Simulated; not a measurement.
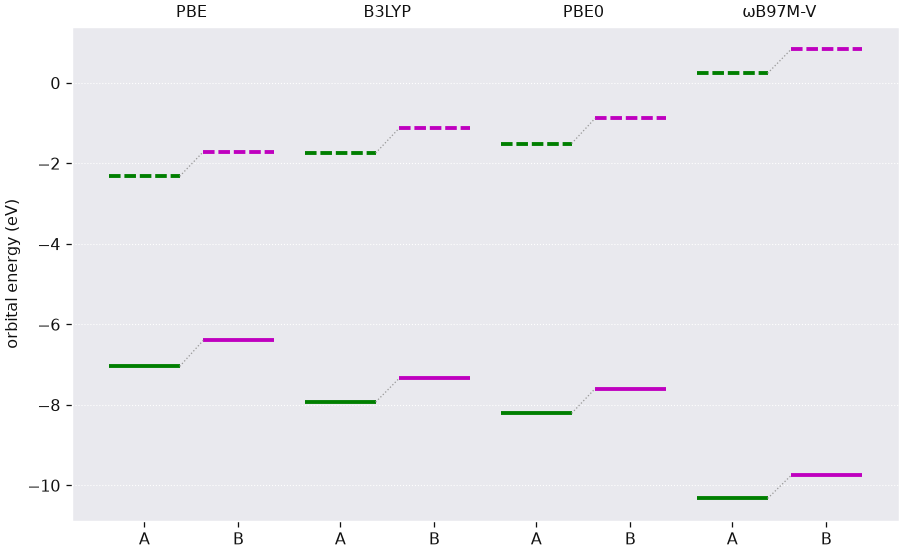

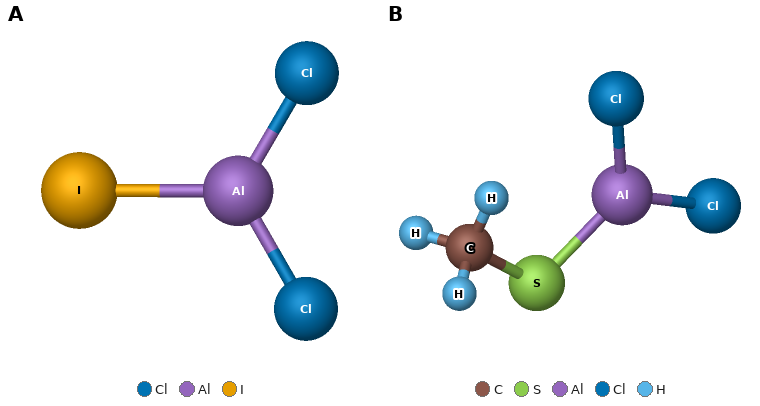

One change: A, AlICl₂ (SMILES [Cl][Al]([Cl])[I]), becomes B, CH₃AlCl₂S (SMILES C[S][Al]([Cl])[Cl]). I on Al is replaced by CH₃S (bound through S). HOMO (solid) and LUMO (dashed) computed in def2-TZVPP at PBE0-D4/def2-TZVP geometries, both minima by their frequencies, gas phase. Empty levels above zero depend strongly on the basis.

Q: What does the change do to HOMO and LUMO?

A: PBE: the HOMO rises by 0.65 eV, the LUMO rises by 0.61 eV, and the separation goes from 4.72 to 4.68 eV. B3LYP: the HOMO rises by 0.59 eV, the LUMO rises by 0.62 eV, and the separation goes from 6.19 to 6.21 eV. PBE0: the HOMO rises by 0.62 eV, the LUMO rises by 0.63 eV, and the separation goes from 6.70 to 6.72 eV. ωB97M-V: the HOMO rises by 0.57 eV, the LUMO rises by 0.60 eV, and the separation goes from 10.56 to 10.59 eV.

Q: Do the functionals agree on the effect?

A: They agree on the direction for both levels; the HOMO shift lies between 0.57 and 0.65 eV and the LUMO shift between 0.60 and 0.63 eV, while the separations themselves differ by up to 5.9 eV between functionals.

Caveats: core potentials past krypton; spin-orbit coupling is left out, and with I it can shift these values; one conformer of each flexible molecule.
